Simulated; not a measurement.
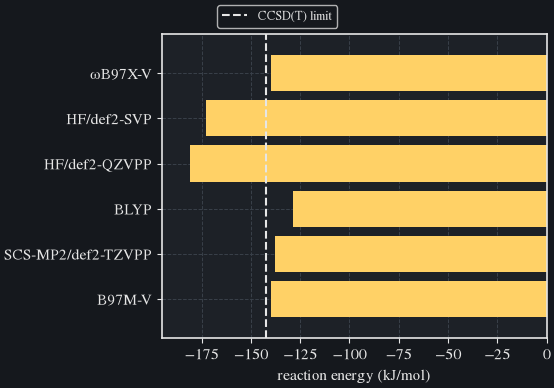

Electronic reaction energy of CH₂ClFZn ([F][Zn][CH2]Cl) + HCl (Cl) → ZnClF ([F][Zn][Cl]) + CH₃Cl (CCl) (SMILES in brackets) at several levels (functionals in def2-TZVPP unless a basis is named), isolated molecules at PBE0-D4 triple-zeta geometries, minima by their frequencies, no zero-point or thermal terms. The line is frozen-core CCSD(T) at the basis limit (MP2 extrapolated from triple and quadruple zeta, plus CCSD(T) less MP2 in a smaller set). Choice of cores on heavy atoms: Zn/Cu 3s3p. No dispersion term is added to BLYP. The distance of HF/def2-SVP and SCS-MP2/def2-TZVPP to the limit includes basis error. The limit lies 7.4 kJ/mol from CCSD(T)/def2-TZVPP, so the line itself is uncertain by a part of that.

Q: What range do the values span, the line included?

A: From −180.8 kJ/mol (HF/def2-QZVPP) to −128.5 kJ/mol (BLYP).

Q: Give the values.

A:
| level | kJ/mol | less CCSD(T) limit |
| --- | --- | --- |
| ωB97X-V | −140.0 | 2.2 |
| HF/def2-SVP | −172.7 | −30.5 |
| HF/def2-QZVPP | −180.8 | −38.7 |
| BLYP | −128.5 | 13.6 |
| SCS-MP2/def2-TZVPP | −137.7 | 4.4 |
| B97M-V | −139.9 | 2.2 |
| CCSD(T) limit | −142.2 | 0.0 |

Known limits of this run: no scalar relativity up to krypton; one conformer of each flexible molecule.
